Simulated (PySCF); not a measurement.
**C₇H₁₀Cl₂Si: density, localisation and related maps**

```xyz
20

C     2.8804   -0.5073    0.9304
C     1.9441   -0.3433    0.0051
C     2.0936    0.6790   -1.0819
Si    0.3572   -1.3730   -0.0057
Cl    0.1584   -2.2914   -1.8080
C    -1.1350   -0.2563    0.1810
C    -1.3584    0.9623    0.6922
Cl   -0.3680    2.1114    1.4679
C    -2.8195    1.0137    0.3697
C    -2.5938   -0.3974   -0.2262
H     3.7840    0.0836    0.9401
H     2.7848   -1.2352    1.7184
H     3.0424    1.2051   -1.0006
H     1.2842    1.4056   -1.0240
H     2.0378    0.2000   -2.0586
H     0.3829   -2.4111    1.0263
H    -3.4839    1.0547    1.2308
H    -3.1106    1.7805   -0.3457
H    -3.1278   -1.1953    0.2840
H    -2.7579   -0.4748   -1.2982
```

Geometry: GFN2-xTB.

These are results of PySCF, PBE0/pcSseg-1, SCF density, gas phase, non-relativistic, not measurements.

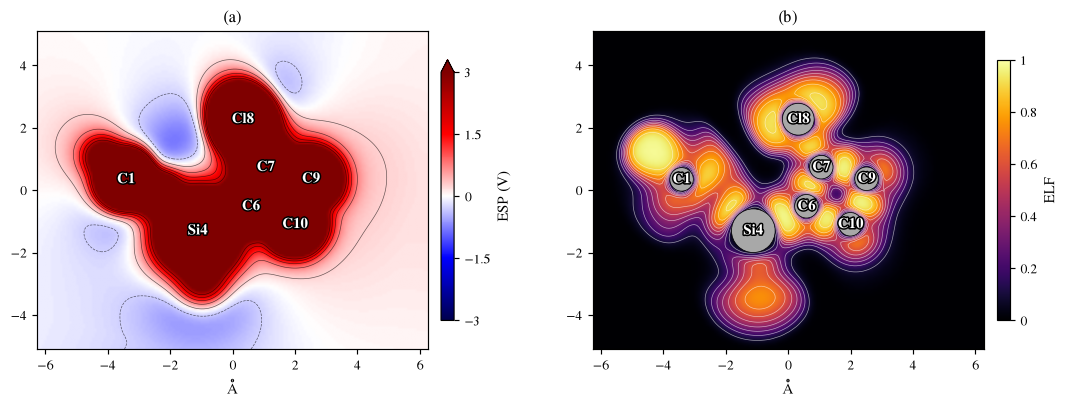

Figure 1. (a) molecular electrostatic potential; (b) ELF on the plane of atoms Si4, C6 and C10. Grey discs cover the atomic cores in the ELF map.

**Read the bonding off the picture.**

Atoms in the plane: C, Si and Cl. C–C (1.34 Å): the ELF peaks at about 0.90 between the atoms (a multiple bond). C–Cl (1.70 Å): the ELF peaks at about 0.90 between the atoms, as expected for localised, covalent bonding. C–Si (1.87 Å): the ELF peaks at about 0.95 between the atoms: a shared electron pair. C–C (1.50 Å): the ELF peaks at about 0.95 between the atoms; a shared electron pair. The ELF also peaks beside Cl8, away from the bonds: lone-pair regions. In this plane, outside the dense part of the molecule, the potential is most negative (−0.8 V) near C2, which lies off the plane.

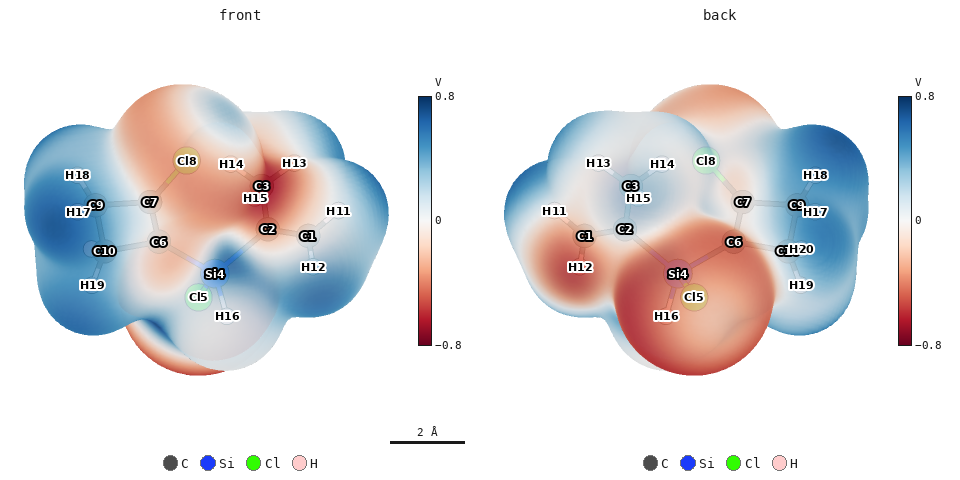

Figure 2. The molecular electrostatic potential painted on the density surface at 0.001 e/bohr³, seen from the front and from behind; the colour scale runs from red (negative) to blue (positive).

**Which sites attract a positive test charge, and which a negative one?**

A positive charge is drawn to the negative regions and a negative charge to the positive ones. The most negative region (about −0.6 V, or −14 kcal/mol for a unit charge) lies over C1, Cl5 and Cl8, the most positive (about +0.7 V, or +16 kcal/mol for a unit charge) over Si4, H17 and H18. Cl8 shows a σ-hole: about +0.3 V at the tip opposite its bond, against about −0.3 V, or −7 kcal/mol for a unit charge on its flanks.

**How polar is the molecule by this calculation?**

Its dipole moment is 1.27 D.

Timing: the PBE0/pcSseg-1 NMR shielding run behind this (20 atoms in its input) took 4.2 min of wall time on one thread of Intel Xeon at 2.5 GHz, with a peak memory of 1.1 GiB. The host was shared with other jobs, which can slow a run.
